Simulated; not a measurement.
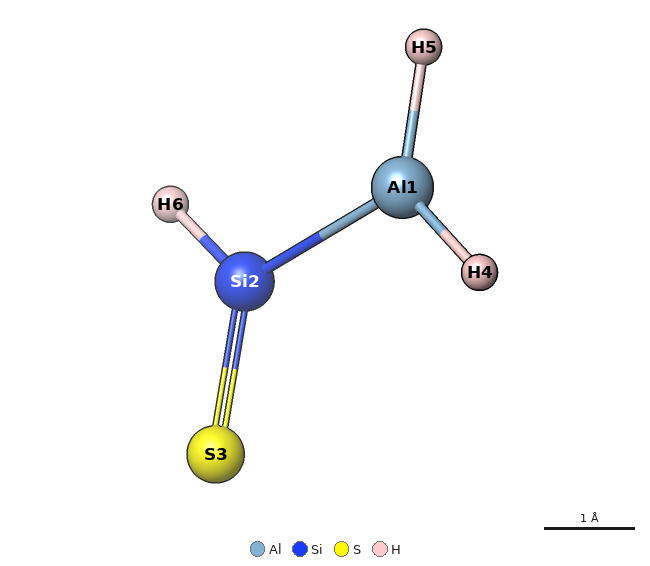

Orthographic view. Atoms fade into the background with distance from the viewer. The computed structure is the end point of a PBE0-D4/def2-TZVP optimisation. No frequency run is at hand to confirm it as a minimum.

Give the geometry as a Z-matrix, atoms in numerical order, with these reference atoms: 2 to 1; 3 to 2, 1; 4 to 1, 2, 3; 5 to 1, 4, 2; 6 to 2, 3, 1.

```
Al 
Si   1   2.469
S    2   1.959   1   120.9
H    1   1.580   2   117.3   3     0.9
H    1   1.586   4   122.4   2   179.9
H    2   1.498   3   120.1   1  -179.9
```

Timing: the PBE0-D4/def2-TZVP relaxation behind this (6 atoms in its input) took 21 s of wall time on 2 threads of Arm Neoverse V2. The host was shared with other jobs. The program was a development build.
